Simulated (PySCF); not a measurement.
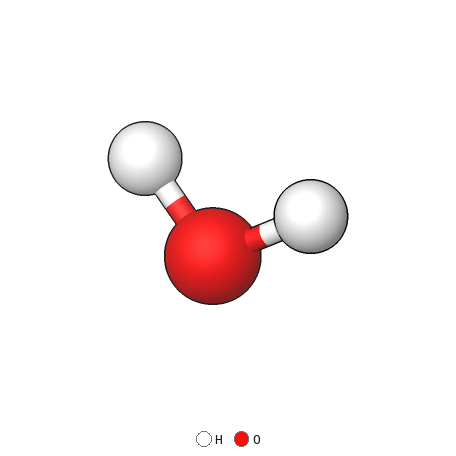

The picture shows a molecular structure as a ball-and-stick model.

The geometry was computed by an optimisation with PBE0-D4/def2-TZVP. No frequency run is at hand to confirm it as a minimum.

**What is the molecular formula?**

H2O, 3 atoms: 2 hydrogen and 1 oxygen.

**What is the point group of this geometry?**

C2v.

**Count the bonded pairs by element.**

2 O–H. Sticks follow a distance rule.

Time and hardware: the PBE0-D4/def2-TZVP relaxation behind this (3 atoms in its input) took 3.2 s of wall time on 4 threads of Arm Neoverse V1. The host was shared with other jobs, which can slow a run.
